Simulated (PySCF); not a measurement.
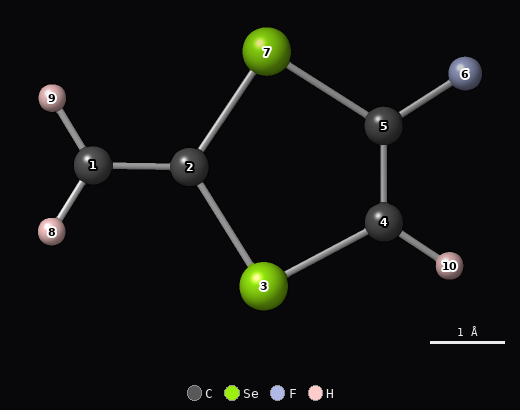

**Figure 1.** The structure (ball-and-stick view, seen on its broad side; atoms are numbered from 1 in the order of the input). Bond lengths as drawn: C–C 1.33 Å, C–F 1.34 Å, C–H 1.08 Å and C–Se 1.88 to 1.92 Å.

## Run report: C₄H₃FSe₂, NMR shielding calculation

C₄H₃FSe₂, SMILES C=C1[Se]C=C(F)[Se]1, computed with GIAO LDA/pcSseg-1 NMR shielding, non-relativistic, gas phase (PySCF 2.14.0).

The geometry comes from this level: GFN2-xTB. It belongs to a series of runs on one base structure; here: LDA/pcSseg-1; grid level 4. Figures and captions count atoms from 1; the log counts them from 0 in places.

### The program's output
```
coarse grid: 48104 points
cycle   1  E = -5047.6550744514  dE = -9.637e-01  |g| = 1.422e+00  |ddm| = 3.799e+00
cycle   2  E = -5047.3139466863  dE =  3.411e-01  |g| = 1.632e+00  |ddm| = 1.763e+00
cycle   3  E = -5047.6299464375  dE = -3.160e-01  |g| = 7.333e-01  |ddm| = 2.021e+00
cycle   4  E = -5047.7768515517  dE = -1.469e-01  |g| = 2.014e-01  |ddm| = 9.677e-01
cycle   5  E = -5047.7835169447  dE = -6.665e-03  |g| = 1.147e-01  |ddm| = 3.192e-01
cycle   6  E = -5047.7866260151  dE = -3.109e-03  |g| = 2.541e-02  |ddm| = 1.379e-01
cycle   7  E = -5047.7867386915  dE = -1.127e-04  |g| = 1.635e-02  |ddm| = 3.808e-02
cycle   8  E = -5047.7868048663  dE = -6.617e-05  |g| = 3.679e-03  |ddm| = 1.660e-02
cycle   9  E = -5047.7868082013  dE = -3.335e-06  |g| = 1.158e-03  |ddm| = 4.633e-03
final grid: 250768 points
cycle  10  E = -5047.7868038897  dE =  1.216e-06  |g| = 2.639e-03  |ddm| = 3.598e-03
cycle  11  E = -5047.7867963586  dE =  7.531e-06  |g| = 6.318e-03  |ddm| = 7.791e-03
cycle  12  E = -5047.7868053229  dE = -8.964e-06  |g| = 5.674e-04  |ddm| = 5.497e-03
cycle  13  E = -5047.7868054004  dE = -7.753e-08  |g| = 8.759e-05  |ddm| = 5.694e-04
cycle  14  E = -5047.7868054023  dE = -1.917e-09  |g| = 1.643e-05  |ddm| = 9.832e-05
cycle  15  E = -5047.7868054024  dE = -7.822e-11  |g| = 8.336e-06  |ddm| = 3.155e-05
```

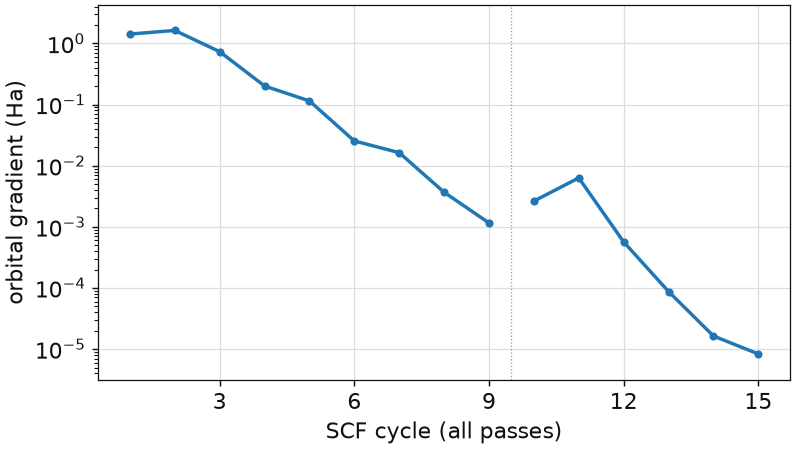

**Figure 2.** Convergence of the self-consistent field: orbital gradient against the SCF cycle. The dotted line marks the change from a coarse to the final integration grid. The first 9 cycles use a coarse grid, the final grid takes over at cycle 10, and the field converges after 15 cycles in all.

```
converged SCF energy = -5047.7868054024

GIAO shielding tensors (ppm)
atom      isotropic    diamagn.    paramagn.     s11        s22        s33       span
  0 C       69.711     249.659    -179.948    -42.605     96.976    154.762    197.367
  1 C       17.437     259.099    -241.662    -55.197     35.175     72.334    127.531
  2 Se    1045.974    2995.254   -1949.279    485.627    925.509   1726.786   1241.159
  3 C       76.453     258.531    -182.078     -0.705    109.715    120.350    121.055
  4 C       18.432     251.412    -232.980    -52.146     15.346     92.094    144.240
  5 F      248.231     470.133    -221.901    146.545    256.267    341.882    195.338
  6 Se    1064.296    2995.437   -1931.141    453.008   1159.008   1580.872   1127.864
  7 H       25.563      29.052      -3.489     21.452     23.595     31.642     10.190
  8 H       25.531      29.139      -3.608     21.521     23.129     31.944     10.423
  9 H       25.824      28.341      -2.517     22.645     24.249     30.577      7.932
```

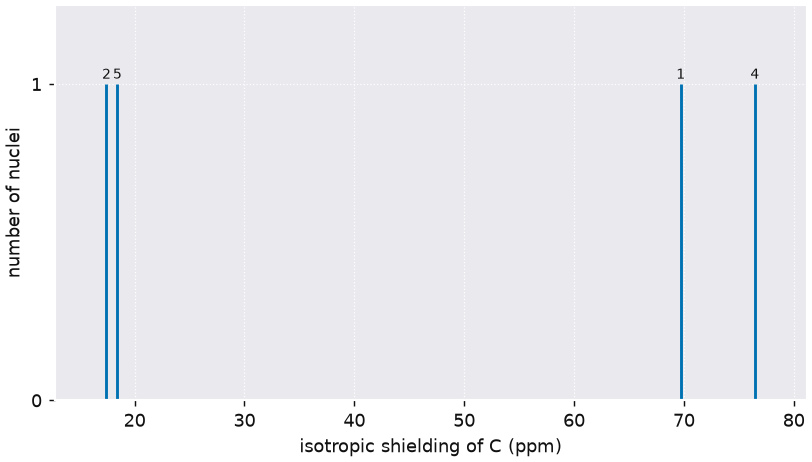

**Figure 3.** Isotropic shieldings of the carbon nuclei in this fixed geometry, labelled by atom number; shielding grows to the right, so chemical shift grows to the left. The least shielded is C2 (17.4 ppm), the most shielded C4 (76.5 ppm).

The run was set up as follows.

### The input
```
{"job": {"kind": "nmr", "xc": "LDA", "basis": "pcSseg-1", "pop": false, "grid": 4}, "charge": 0, "multiplicity": 1}
C     -2.268089    -0.321158    -0.322324
C     -0.954678    -0.131963    -0.242072
Se     0.311910    -1.349921    -1.022735
C      1.797889    -0.352813    -0.453529
C      1.579936     0.764443     0.236880
F      2.569336     1.544322     0.687540
Se    -0.166406     1.370062     0.656767
H     -2.678248    -1.175630    -0.834082
H     -2.965580     0.368532     0.121970
H      2.782811    -0.711219    -0.703783
```

The first line tells a small driver script what to run in PySCF; the rest is the geometry in Å.

Command:
```bash
OMP_NUM_THREADS=1 python <driver script> task.json out
```

### Summary

- outcome: converged
- total energy: −5047.786805 hartree
- HOMO: −4.92 eV
- LUMO: −2.39 eV
- dipole moment: 0.78 D
- isotropic shielding, C: 17.4 to 76.5 ppm
- isotropic shielding, Se: 1046.0 to 1064.3 ppm
- isotropic shielding, F: 248.2 ppm
- isotropic shielding, H: 25.5 to 25.8 ppm
- hardware: 1 CPU thread, shared host
- wall time: 28 s
- peak memory: 0.9 GiB

### Notes

Settings chosen away from the usual ones: LDA/pcSseg-1; grid level 4. Spin–orbit coupling is left out, which matters for the heavy atoms.

Hardware: one thread of Arm Neoverse V2. The machine was shared with other jobs.
